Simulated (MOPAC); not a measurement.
Geometry relaxation, with input and output: C2H8Si2 (charge +1) (part 1 of 2)

- system: C2H8Si2, charge +1, multiplicity 2
- method: PM6-DH+, unrestricted, dispersion DH+ (MOPAC 23.2.5)

The geometry was optimised with PM6-DH+.

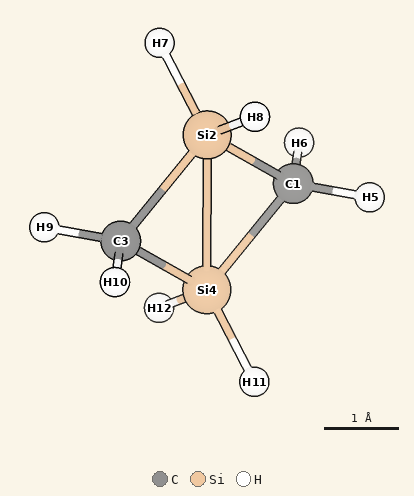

The structure as given in the input (ball-and-stick view, seen at a tilt; atoms are numbered from 1 in the order of the input).

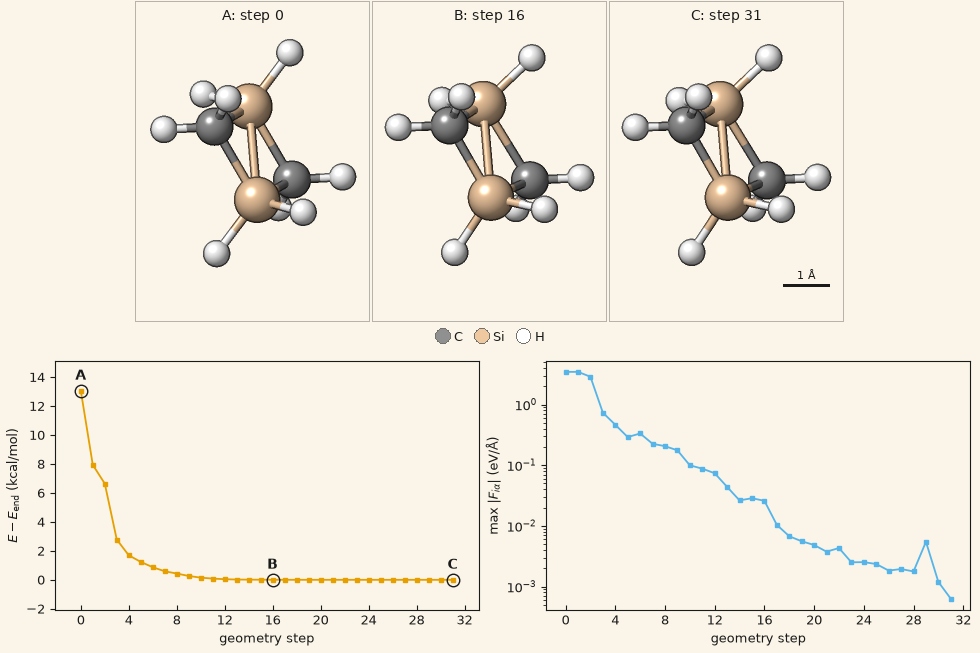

Frames of the relaxation (ball-and-stick view, seen at a tilt) above the curves, on which the letters mark them (steps are counted from 0).

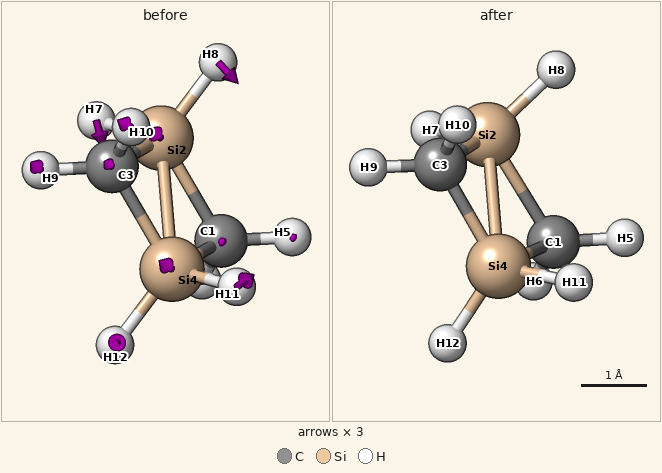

Before (left) and after (right) the relaxation, at one scale (ball-and-stick view, seen at a tilt). The pink arrows give the displacements, magnified 3 times. Over 31 geometry steps the energy falls by 13.1 kcal/mol. The largest force component goes from 3.4 to 0.00063 eV/Å. The largest moves after the best rigid fit, 0.16 Å, are those of H8 and H11. Largest moves by element: H 0.16 Å, Si 0.12 Å, C 0.07 Å. Among the contacts that change: C1–Si2 1.870 → 1.993 Å, C3–Si4 1.870 → 1.835 Å, C3–H10 1.106 → 1.119 Å, Si2–H7 1.473 → 1.466 Å. Among the angles that change: C1–Si4–H11 112.9° → 101.7°, H11–Si4–H12 107.2° → 114.1°, Si2–C1–Si4 82.1° → 76.3°. (Atoms are counted from 1 in the order of the input.)

These pictures come from the run below.

## Input (run.mop)
```
PM6-DH+ DISP DOUBLET CHARGE=1 UHF CYCLES=300 GNORM=0.05 THREADS=1 AUX(PRECISION=6)
PM6-DH+ optimise

C -0.406614 1 0.118692 1 -1.339198 1
Si 1.158322 1 0.265475 1 -0.325671 1
C 0.421876 1 -0.142345 1 1.344398 1
Si -1.143072 1 -0.289038 1 0.330893 1
H -0.436493 1 -0.671694 1 -2.112634 1
H -0.771068 1 1.033004 1 -1.844094 1
H 1.752075 1 1.612740 1 -0.377592 1
H 2.202619 1 -0.687027 1 -0.741106 1
H 0.451869 1 0.648131 1 2.117747 1
H 0.786279 1 -1.056673 1 1.849300 1
H -1.736974 1 -1.636226 1 0.383079 1
H -2.187144 1 0.663675 1 0.746318 1
```

Launch command:
```bash
mopac run.mop
```

## Log
```
MOPAC v23.2.5
PM6-DH+ CALCULATION RESULTS

 *  PM6-DH+    - CORRECT DISPERSION AND HYDROGEN BOND TERMS USING PM6-DH+
 *  DOUBLET    - SPIN STATE DEFINED AS A DOUBLET
 *  UHF        - UNRESTRICTED HARTREE-FOCK CALCULATION
 *
 *
 *
 *                 CHARGE ON SYSTEM = +1
 *
 *
 *
 *  THREADS=1  - MULTI-THREADING NOT USED
 *  CYCLES=    - DO A MAXIMUM OF 300 STEPS
 *  GNORM      - EXIT WHEN GRADIENT NORM DROPS BELOW 0.050
 *  AUX        - OUTPUT AUXILIARY INFORMATION
 *  DISP       - PRINT DISPERSION AND HYDROGEN BOND ENERGIES
PM6-DH+ DISP DOUBLET CHARGE=1 UHF CYCLES=300 GNORM=0.05 THREADS=1 AUX(PRECISION=6)
 PM6-DH+ optimise

   ATOM   CHEMICAL          X               Y               Z
  NUMBER   SYMBOL      (ANGSTROMS)     (ANGSTROMS)     (ANGSTROMS)

     1       C         -0.40661400  *   0.11869200  *  -1.33919800  *
     2      Si          1.15832200  *   0.26547500  *  -0.32567100  *
     3       C          0.42187600  *  -0.14234500  *   1.34439800  *
     4      Si         -1.14307200  *  -0.28903800  *   0.33089300  *
     5       H         -0.43649300  *  -0.67169400  *  -2.11263400  *
     6       H         -0.77106800  *   1.03300400  *  -1.84409400  *
     7       H          1.75207500  *   1.61274000  *  -0.37759200  *
     8       H          2.20261900  *  -0.68702700  *  -0.74110600  *
     9       H          0.45186900  *   0.64813100  *   2.11774700  *
    10       H          0.78627900  *  -1.05667300  *   1.84930000  *
    11       H         -1.73697400  *  -1.63622600  *   0.38307900  *
    12       H         -2.18714400  *   0.66367500  *   0.74631800  *

          CARTESIAN COORDINATES

    NO.       ATOM           X           Y           Z

     1         C         -0.4066      0.1187     -1.3392
     2        Si          1.1583      0.2655     -0.3257
     3         C          0.4219     -0.1423      1.3444
     4        Si         -1.1431     -0.2890      0.3309
     5         H         -0.4365     -0.6717     -2.1126
     6         H         -0.7711      1.0330     -1.8441
     7         H          1.7521      1.6127     -0.3776
     8         H          2.2026     -0.6870     -0.7411
     9         H          0.4519      0.6481      2.1177
    10         H          0.7863     -1.0567      1.8493
    11         H         -1.7370     -1.6362      0.3831
    12         H         -2.1871      0.6637      0.7463

 "Third-Generation Hydrogen-Bonding Corrections for Semiempirical QM Methods and Force Fields"

           Empirical Formula: C2 H8 Si2  =    12 atoms

      MOLECULAR POINT GROUP   :   D2h

 DOUBLET STATE CALCULATION

          UHF CALCULATION, NO. OF ALPHA ELECTRONS =   12
                           NO. OF BETA  ELECTRONS =   11

          Geometry optimization using EF

          *********************************************
          *                                           *
          *                 WARNING                   *
          *                                           *
          *********************************************

          Dispersion parameters missing for Silicon

          *********************************************
          *                                           *
          *              END OF WARNING               *
          *                                           *
          *********************************************

          DIAGONAL MATRIX USED AS START HESSIAN

 CYCLE:     1 TIME:   0.039 TIME LEFT:  2.00D  GRAD.:   139.193 HEAT:  182.3753
 CYCLE:     2 TIME:   0.008 TIME LEFT:  2.00D  GRAD.:   118.512 HEAT:  177.2550
 CYCLE:     3 TIME:   0.016 TIME LEFT:  2.00D  GRAD.:    97.440 HEAT:  175.9612
 CYCLE:     4 TIME:   0.016 TIME LEFT:  2.00D  GRAD.:    40.349 HEAT:  172.0960
 CYCLE:     5 TIME:   0.016 TIME LEFT:  2.00D  GRAD.:    19.385 HEAT:  171.0110
 CYCLE:     6 TIME:   0.016 TIME LEFT:  2.00D  GRAD.:    15.897 HEAT:  170.5546
 CYCLE:     7 TIME:   0.008 TIME LEFT:  2.00D  GRAD.:    19.573 HEAT:  170.1871
 CYCLE:     8 TIME:   0.008 TIME LEFT:  2.00D  GRAD.:    10.874 HEAT:  169.9062
 CYCLE:     9 TIME:   0.008 TIME LEFT:  2.00D  GRAD.:    11.056 HEAT:  169.7513
 CYCLE:    10 TIME:   0.008 TIME LEFT:  2.00D  GRAD.:     9.022 HEAT:  169.5819
 CYCLE:    11 TIME:   0.008 TIME LEFT:  2.00D  GRAD.:     5.655 HEAT:  169.4673
 CYCLE:    12 TIME:   0.008 TIME LEFT:  2.00D  GRAD.:     5.578 HEAT:  169.4027
 CYCLE:    13 TIME:   0.008 TIME LEFT:  2.00D  GRAD.:     4.250 HEAT:  169.3587
 CYCLE:    14 TIME:   0.008 TIME LEFT:  2.00D  GRAD.:     2.277 HEAT:  169.3359
 CYCLE:    15 TIME:   0.016 TIME LEFT:  2.00D  GRAD.:     1.584 HEAT:  169.3294
 CYCLE:    16 TIME:   0.008 TIME LEFT:  2.00D  GRAD.:     1.449 HEAT:  169.3242
 CYCLE:    17 TIME:   0.008 TIME LEFT:  2.00D  GRAD.:     1.198 HEAT:  169.3204
 CYCLE:    18 TIME:   0.008 TIME LEFT:  2.00D  GRAD.:     0.699 HEAT:  169.3182
 CYCLE:    19 TIME:   0.008 TIME LEFT:  2.00D  GRAD.:     0.462 HEAT:  169.3173
 CYCLE:    20 TIME:   0.008 TIME LEFT:  2.00D  GRAD.:     0.363 HEAT:  169.3169
 CYCLE:    21 TIME:   0.008 TIME LEFT:  2.00D  GRAD.:     0.266 HEAT:  169.3167
 CYCLE:    22 TIME:   0.008 TIME LEFT:  2.00D  GRAD.:     0.201 HEAT:  169.3166
 CYCLE:    23 TIME:   0.008 TIME LEFT:  2.00D  GRAD.:     0.199 HEAT:  169.3164
 CYCLE:    24 TIME:   0.008 TIME LEFT:  2.00D  GRAD.:     0.147 HEAT:  169.3163
 CYCLE:    25 TIME:   0.008 TIME LEFT:  2.00D  GRAD.:     0.153 HEAT:  169.3162
 CYCLE:    26 TIME:   0.008 TIME LEFT:  2.00D  GRAD.:     0.115 HEAT:  169.3161
 CYCLE:    27 TIME:   0.008 TIME LEFT:  2.00D  GRAD.:     0.096 HEAT:  169.3161
 CYCLE:    28 TIME:   0.008 TIME LEFT:  2.00D  GRAD.:     0.062 HEAT:  169.3161
 CYCLE:    29 TIME:   0.008 TIME LEFT:  2.00D  GRAD.:     0.056 HEAT:  169.3161
 CYCLE:    30 TIME:   0.008 TIME LEFT:  2.00D  GRAD.:     0.210 HEAT:  169.3161
 CYCLE:    31 TIME:   0.008 TIME LEFT:  2.00D  GRAD.:     0.061 HEAT:  169.3161
 CYCLE:    32 TIME:   0.008 TIME LEFT:  2.00D  GRAD.:     0.033 HEAT:  169.3160

     GRADIENT =  0.03315 IS LESS THAN CUTOFF =  0.05000

 -------------------------------------------------------------------------------
 PM6-DH+ DISP DOUBLET CHARGE=1 UHF CYCLES=300 GNORM=0.05 THREADS=1 AUX(PRECISION=6)
 PM6-DH+ optimise

     GEOMETRY OPTIMISED USING EIGENVECTOR FOLLOWING (EF).
     SCF FIELD WAS ACHIEVED

                              PM6-DH+ CALCULATION

          FINAL HEAT OF FORMATION =        169.31604 KCAL/MOL =     708.41829 KJ/MOL

          TOTAL ENERGY            =     -11349.78995 KCAL/MOL = ELECTRONIC ENERGY + CORE-CORE REPULSION
          ENERGY OF ATOMS         =      11519.47387 KCAL/MOL
                              SUM =        169.68392 KCAL/MOL
          DISPERSION ENERGY       =         -0.36788 KCAL/MOL
                              SUM =        169.31604 KCAL/MOL = FINAL HEAT OF FORMATION

          TOTAL ENERGY            =       -492.17347 EV
          ELECTRONIC ENERGY       =      -1798.21220 EV
          CORE-CORE REPULSION     =       1306.03873 EV
          COSMO AREA              =        133.45 SQUARE ANGSTROMS
          COSMO VOLUME            =        131.41 CUBIC ANGSTROMS

          GRADIENT NORM           =          0.03315          =       0.00957 PER ATOM
          IONIZATION POTENTIAL    =         14.624485 EV
          ALPHA SOMO LUMO (EV)    =        -14.624 -4.066
          BETA  SOMO LUMO (EV)    =        -14.728 -7.192
          NO. OF ALPHA ELECTRONS  =         12
          NO. OF BETA  ELECTRONS  =         11
          MOLECULAR WEIGHT        =         88.2562         POINT GROUP:  C2v

          MOLECULAR DIMENSIONS (Angstroms)

            Atom       Atom       Distance
            H    11    H     7     4.69119
            H     9    H     5     4.54956
            H     8    H    12     3.95903

          SCF CALCULATIONS        =         35

          WALL-CLOCK TIME         =      0.336 SECONDS
          COMPUTATION TIME        =      0.289 SECONDS

   ATOM   CHEMICAL          X               Y               Z
  NUMBER   SYMBOL      (ANGSTROMS)     (ANGSTROMS)     (ANGSTROMS)

     1       C         -0.43030193  *   0.12798352  *  -1.41599659  *
     2      Si          1.18423141  *   0.25786211  *  -0.25396970  *
     3       C          0.42869079  *  -0.14262074  *   1.36951378  *
     4      Si         -1.12368186  *  -0.29801670  *   0.40368775  *
     5       H         -0.45706297  *  -0.66879939  *  -2.18440225  *
     6       H         -0.79372611  *   1.05005993  *  -1.90968914  *
     7       H          1.60484393  *   1.64337034  *  -0.48512423  *
     8       H          2.06687492  *  -0.74543022  *  -0.85748677  *
     9       H          0.46967467  *   0.63549099  *   2.17240034  *
    10       H          0.80127856  *  -1.04803317  *   1.91095680  *
    11       H         -1.66865078  *  -1.64490385  *   0.20680309  *
    12       H         -2.14294748  *   0.74063526  *   0.58321264  *

                             CARTESIAN COORDINATES

   1    C       -0.430301930     0.127983523    -1.415996588
   2   Si        1.184231407     0.257862107    -0.253969697
   3    C        0.428690790    -0.142620739     1.369513775
   4   Si       -1.123681860    -0.298016695     0.403687746
   5    H       -0.457062967    -0.668799386    -2.184402253
   6    H       -0.793726109     1.050059933    -1.909689140
   7    H        1.604843927     1.643370336    -0.485124233
   8    H        2.066874922    -0.745430222    -0.857486773
   9    H        0.469674667     0.635490988     2.172400343
  10    H        0.801278564    -1.048033166     1.910956800
  11    H       -1.668650775    -1.644903849     0.206803092
  12    H       -2.142947479     0.740635257     0.583212637

           Empirical Formula: C2 H8 Si2  =    12 atoms

      MOLECULAR POINT GROUP   :   C2v
```
